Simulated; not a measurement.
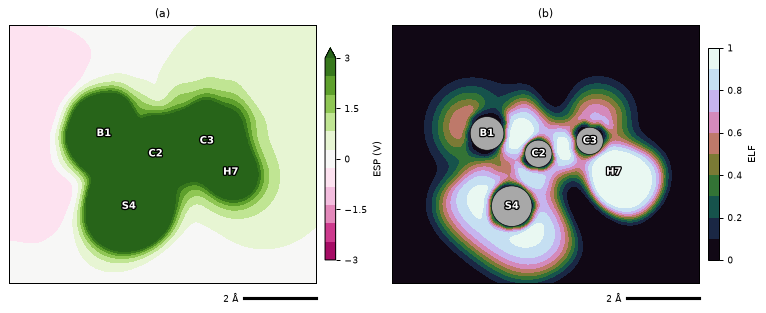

*C$_{2}$H$_{5}$BS. (a) electrostatic potential; (b) ELF on the plane of atoms B1, C2 and S4. Grey discs cover the atomic cores in the ELF map.*

Geometry: PBE0-D4/def2-TZVP.

Level of theory: RKS PBE0-D4/def2-TZVPP.

```yaml
atoms:
  - { symbol: B, position_ang: [-0.2917, 1.2916, -1.0339] }
  - { symbol: C, position_ang: [-0.0880, -0.0069, -0.2506] }
  - { symbol: C, position_ang: [0.0563, -0.5767, 1.0907] }
  - { symbol: S, position_ang: [-0.0810, -0.7130, -1.7206] }
  - { symbol: H, position_ang: [-1.4032, 1.7125, -1.1813] }
  - { symbol: H, position_ang: [0.6615, 1.9682, -1.2942] }
  - { symbol: H, position_ang: [0.1898, -1.6588, 1.0894] }
  - { symbol: H, position_ang: [0.9045, -0.0933, 1.5879] }
  - { symbol: H, position_ang: [-0.8248, -0.3067, 1.6834] }
```

Read the bonding off the picture.

- Atoms in the plane: B, C, S and H.
- C–C (1.46 Å): the ELF peaks at about 0.95 between the atoms, as expected for a covalent bond.
- C–B (1.53 Å): the ELF peaks at about 0.95 between the atoms (localised, covalent bonding).
- C–S (1.63 Å): the ELF peaks at about 0.90 between the atoms; localised, covalent bonding.
- B–S (2.13 Å): the ELF peaks at about 0.65 between the atoms.
- C–H (1.09 Å): the ELF climbs to about 1 towards the hydrogen, as it does in any bond to H (an ordinary covalent bond to hydrogen).
- The ELF also peaks beside S4, away from the bonds: lone-pair regions.
- Outside the dense part of the molecule the potential is most negative (−0.8 V) near H5, which lies off the plane.

Timing: a run of the PBE0-D4/def2-TZVPP calculation behind this (9 atoms in its input) took 4.9 s (wall time) on 2 threads of Intel Xeon Platinum 8259CL. The command was `dft run in.yaml --threads 2 --pin off --events-out ev --progress --plain --max-ram 4352MiB`. The host was shared, and the program was a development build.
